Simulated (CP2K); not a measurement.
# Core excitations of 2-cyanofuran at the C K edge

2-cyanofuran (C₅H₃NO) as a free molecule: its C 1s excitations, computed by linear-response time-dependent DFT in CP2K (PBE with 45 % exact exchange, aug-cc-pVDZ basis) at a relaxed geometry; the core level is corrected by the GW2X method. Each line is drawn as a Gaussian of 0.5 eV full width. Dashed lines mark the ionisation thresholds.

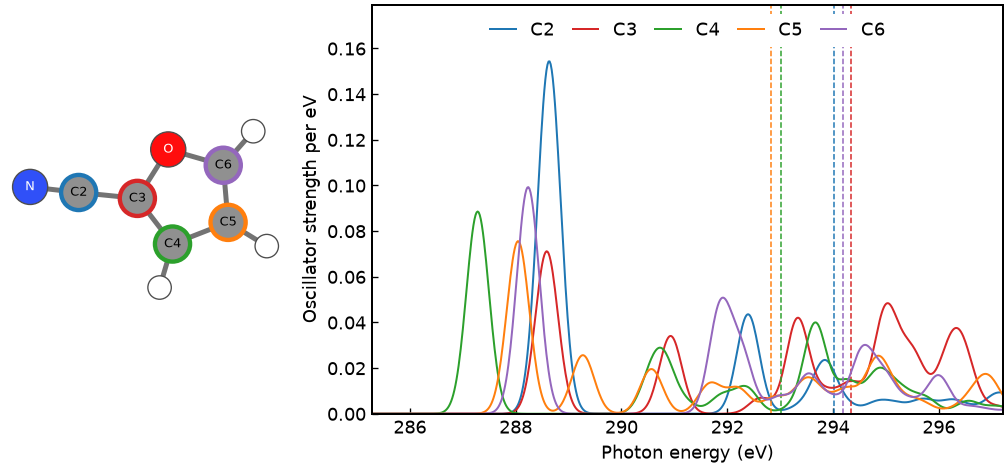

The first maxima lie at 287.3 eV for C4 (bonded to two C and H), 288.0 eV for C5 (bonded to two C and H), 288.2 eV for C6 (bonded to C, O and H), 288.6 eV for C3 (bonded to two C and O) and 288.6 eV for C2 (bonded to C and N). The level of C3 is the deepest: its ionisation energy, 294.3 eV, exceeds that of C5 by 1.5 eV. Against measured spectra such C 1s lines come out up to 2.5 eV too high, by how much varies from molecule to molecule. Vibrations aren't included. Lines above the threshold stand for a continuum and depend on the basis set.

Run time: 42 s on 2 threads of Arm Neoverse V2, shared host (CP2K, core-level spectrum, PBEh(45%), all-electron, C5H3NO, 10 atoms, basis aug-cc-pVDZ).
